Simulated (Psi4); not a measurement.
**DSD-PBEP86/def2-TZVP (density fitting, density fitting for correlation) run of C5H12O2 (diethoxymethane)**

What is the vertical ionisation energy of C5H12O2 (diethoxymethane) at DSD-PBEP86/def2-TZVP (density fitting, density fitting for correlation)? 

The results are computed with Psi4 1.11.

**1. The system as given**

C5H12O2: 19 atoms, total charge 0, spin state singlet. SMILES: `CCOCOCC`. The shape is that of a PBE0-D4/def2-TZVP optimisation. This is one conformer, not always the lowest.

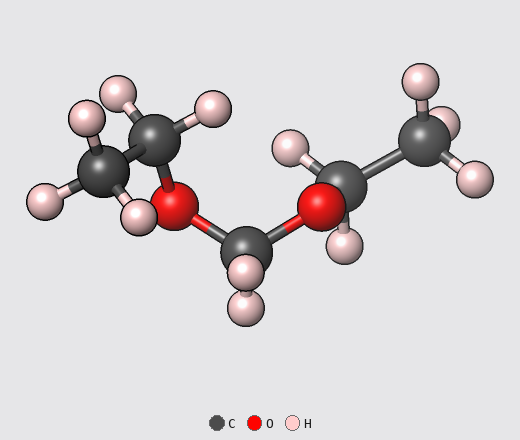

The structure, seen from a chosen angle (carbon dark grey, oxygen red, hydrogen pink).

**2. A single-point energy at DSD-PBEP86/def2-TZVP (density fitting, density fitting for correlation)**

The input, job.json:

```json
{
  "schema_name": "qcschema_input",
  "schema_version": 1,
  "molecule": {
    "schema_name": "qcschema_molecule",
    "schema_version": 2,
    "symbols": ["C", "C", "O", "C", "O", "C", "C", "H", "H", "H", "H", "H", "H", "H", "H", "H", "H", "H", "H"],
    "geometry": [-5.5482737, 0.45228705, -1.38259922, -2.94377756, -0.69454994, -1.66936516, -1.93303865, -1.51896186, 0.67400862, -0.72072265, 0.37221935, 2.04706472, 1.54713768, 1.16437365, 0.97708289, 3.45989956, -0.70413085, 1.01242077, 5.82744294, 0.40653678, -0.11213635, -5.50885401, 2.15568618, -0.21695946, -6.84139439, -0.89831911, -0.51067959, -6.30280354, 0.97901041, -3.23177182, -1.63684297, 0.63702668, -2.56734412, -3.03212226, -2.37623612, -2.86391774, -0.40746275, -0.43308743, 3.9322933, -1.88481284, 2.07901999, 2.19314055, 3.78905206, -1.31092191, 2.97384311, 2.84519055, -2.3694331, -0.0545186, 5.49999119, 0.98972516, -2.06401557, 6.44234092, 2.05772278, 0.96111471, 7.34903152, -0.98791102, -0.09764215],
    "molecular_charge": 0,
    "molecular_multiplicity": 1,
    "fix_symmetry": "c1"
  },
  "driver": "energy",
  "model": {
    "method": "dsd-pbep86",
    "basis": "def2-TZVP"
  },
  "keywords": {
    "puream": true,
    "e_convergence": 1e-09,
    "d_convergence": 1e-08,
    "scf_type": "df",
    "dft_radial_points": 99,
    "dft_spherical_points": 590,
    "num_frozen_docc": 7
  }
}
```

Started as:

```sh
$ psi4 --qcschema job.json -n 1 --memory 2200MB
```

stdout:

```text
[...]
  Running in c1 symmetry.
[...]
  Nuclear repulsion =  333.830921888086493
[...]
  Multiplicity = 1
[...]
  Nalpha       = 29
  Nbeta        = 29
[...]
    Number of basis functions: 289
[...]
   @DF-RKS iter   1:  -346.75172819491098   -5.29282e-01   2.48872e-03 ADIIS/DIIS
[...]
   @DF-RKS iter  11:  -347.01643067293236   -2.03499e-10   7.09856e-09 DIIS
[...]
    Orbital Energies [Eh]
    ---------------------
    Doubly Occupied:
       1A    -20.059191     2A    -20.057801     3A    -10.946138
       4A    -10.897762     5A    -10.897329     6A    -10.843234
       7A    -10.840998     8A     -1.302963     9A     -1.236062
      10A     -0.947685    11A     -0.928126    12A     -0.833516
      13A     -0.775928    14A     -0.730741    15A     -0.637184
      16A     -0.627793    17A     -0.622673    18A     -0.576217
      19A     -0.542820    20A     -0.527124    21A     -0.512486
      22A     -0.485507    23A     -0.478391    24A     -0.471521
      25A     -0.455936    26A     -0.442826    27A     -0.403001
      28A     -0.382481    29A     -0.381189
[...]
  @DF-RKS Final Energy:  -347.01643067293236
   => Energetics <=
    Nuclear Repulsion Energy =            333.8309218880864933
    One-Electron Energy =               -1134.0332666545259599
    Two-Electron Energy =                 467.1319779248922828
    DFT Exchange-Correlation Energy =     -13.9460638313852119
    Empirical Dispersion Energy =           0.0000000000000000
    VV10 Nonlocal Energy =                  0.0000000000000000
    Total Energy =                       -347.0164306729323584
[...]
 Multipole Moments:
 ------------------------------------------------------------------------------------
     Multipole            Electronic (a.u.)      Nuclear  (a.u.)        Total (a.u.)
 ------------------------------------------------------------------------------------
 L = 1.  Multiply by 2.5417464519 to convert [e a0] to [Debye]
 Dipole X            :         -0.4421530            0.4376083           -0.0045447
 Dipole Y            :         -0.6612571            0.6678829            0.0066258
 Dipole Z            :          2.0125762           -2.1136517           -0.1010755
 Magnitude           :                                                    0.1013943
[...]
```

The result, in JSON:

```text
{
 "driver": "energy",
 "model": {
  "method": "dsd-pbep86",
  "basis": "def2-TZVP"
 },
 "success": true,
 "return_result": -347.70853495746485,
 "properties": {
  "calcinfo_nbasis": 289,
  "calcinfo_nmo": 289,
  "calcinfo_nalpha": 29,
  "calcinfo_nbeta": 29,
  "calcinfo_natom": 19,
  "nuclear_repulsion_energy": 333.8309218880865,
  "return_energy": -347.70853495746485,
  "scf_one_electron_energy": -1134.033266654526,
  "scf_two_electron_energy": 467.1319779248923,
  "scf_xc_energy": -13.946063831385212,
  "scf_dipole_moment": [-0.004544731250505363, 0.006625789386147107, -0.10107546538366119],
  "scf_total_energy": -347.01643067293236,
  "scf_iterations": 11
 }
}
```

Run time: 78 s. Hardware: 1 thread of AMD EPYC 9B45 (Zen 5), shared host; peak memory 1.9 GiB.

**3. The doublet cation**

The input, job.py:

```python
import psi4

psi4.set_memory(2200000000)
psi4.set_num_threads(1)
psi4.set_output_file('output.dat', False)

molecule = psi4.geometry("""
1 2
C     -5.54827370     0.45228705    -1.38259922
C     -2.94377756    -0.69454994    -1.66936516
O     -1.93303865    -1.51896186     0.67400862
C     -0.72072265     0.37221935     2.04706472
O      1.54713768     1.16437365     0.97708289
C      3.45989956    -0.70413085     1.01242077
C      5.82744294     0.40653678    -0.11213635
H     -5.50885401     2.15568618    -0.21695946
H     -6.84139439    -0.89831911    -0.51067959
H     -6.30280354     0.97901041    -3.23177182
H     -1.63684297     0.63702668    -2.56734412
H     -3.03212226    -2.37623612    -2.86391774
H     -0.40746275    -0.43308743     3.93229330
H     -1.88481284     2.07901999     2.19314055
H      3.78905206    -1.31092191     2.97384311
H      2.84519055    -2.36943310    -0.05451860
H      5.49999119     0.98972516    -2.06401557
H      6.44234092     2.05772278     0.96111471
H      7.34903152    -0.98791102    -0.09764215
units bohr
symmetry c1
""")

options = {'basis': 'def2-TZVP', 'reference': 'uks', 'puream': True, 'e_convergence': 1e-09, 'd_convergence': 1e-08, 'scf_type': 'df', 'dft_radial_points': 99, 'dft_spherical_points': 590, 'num_frozen_docc': 7, 'maxiter': 100}
psi4.set_options(options)

e_tot = psi4.energy("dsd-pbep86", molecule=molecule)
print(f'dsd-pbep86 energy: {e_tot:.10f} Eh')
```

Started as:

```sh
$ python job.py
```

output.dat:

```text
[...]
  Running in c1 symmetry.
[...]
  Nuclear repulsion =  333.830921888086493
[...]
  Multiplicity = 2
[...]
  Nalpha       = 29
  Nbeta        = 28
[...]
    Number of basis functions: 289
[...]
   @DF-UKS iter   1:  -346.41457555614926   -1.92129e-01   2.26954e-03 DIIS/ADIIS
[...]
   @DF-UKS iter  20:  -346.66518954819412   -6.04814e-11   8.50479e-09 DIIS
[...]
   @S^2 Observed:                7.606196783E-01
[...]
    Orbital Energies [Eh]
    ---------------------
    Alpha Occupied:
       1A    -20.479536     2A    -20.270490     3A    -11.179773
       4A    -11.141595     5A    -11.064184     6A    -11.027056
       7A    -10.981075     8A     -1.663040     9A     -1.473249
      10A     -1.190305    11A     -1.106609    12A     -1.052230
      13A     -1.006829    14A     -0.964251    15A     -0.942596
      16A     -0.876210    17A     -0.864086    18A     -0.797277
      19A     -0.787635    20A     -0.751182    21A     -0.702884
      22A     -0.695508    23A     -0.679415    24A     -0.671787
      25A     -0.655399    26A     -0.647512    27A     -0.620321
      28A     -0.587856    29A     -0.571736
    Alpha Virtual:
[...]
  @DF-UKS Final Energy:  -346.66518954819412
   => Energetics <=
    Nuclear Repulsion Energy =            333.8309218880864933
    One-Electron Energy =               -1121.3306736413501312
    Two-Electron Energy =                 454.6769669570275028
    DFT Exchange-Correlation Energy =     -13.8424047519580178
    Empirical Dispersion Energy =           0.0000000000000000
    VV10 Nonlocal Energy =                  0.0000000000000000
    Total Energy =                       -346.6651895481941210
  UHF NO Occupations:
  HONO-2 :   27  A 1.9985451
  HONO-1 :   28  A 1.9976462
[...]
 Multipole Moments:
 ------------------------------------------------------------------------------------
     Multipole            Electronic (a.u.)      Nuclear  (a.u.)        Total (a.u.)
 ------------------------------------------------------------------------------------
 L = 1.  Multiply by 2.5417464519 to convert [e a0] to [Debye]
 Dipole X            :          0.8567589            0.4376083            1.2943672
 Dipole Y            :         -0.4348547            0.6678829            0.2330282
 Dipole Z            :          2.6520201           -2.1136517            0.5383684
 Magnitude           :                                                    1.4211014
[...]
```

The script printed:

```text
dsd-pbep86 energy: -347.3305895255 Eh
```

Wall time 4.1 min (1 thread of AMD EPYC 9B45 (Zen 5), shared host); peak memory 1.9 GiB.

**4. What came out**

Level: DSD-PBEP86/def2-TZVP (density fitting, density fitting for correlation), 7 core orbitals frozen.

| quantity | value |
| --- | --- |
| singlet C5H12O2: total energy | -347.70853 Eh |
| singlet C5H12O2: HOMO energy (SCF part's orbitals) | -10.37 eV |
| singlet C5H12O2: LUMO energy (SCF part's orbitals) | 2.89 eV |
| singlet C5H12O2: HOMO–LUMO gap (SCF part's orbitals) | 13.27 eV |
| doublet cation: total energy | -347.33059 Eh |
| doublet cation: HOMO energy (SCF part's orbitals) (highest over α and β) | -15.50 eV |
| doublet cation: LUMO energy (SCF part's orbitals) (lowest over α and β) | -8.62 eV |
| doublet cation: ⟨S²⟩ | 0.761 |
| vertical ionisation energy (to the doublet cation) | 10.284 eV |

In words: Removing an electron at fixed nuclei costs 10.28 eV (237 kcal/mol). The negative HOMO energy of the first species, 10.37 eV, lies 0.09 eV above that difference.
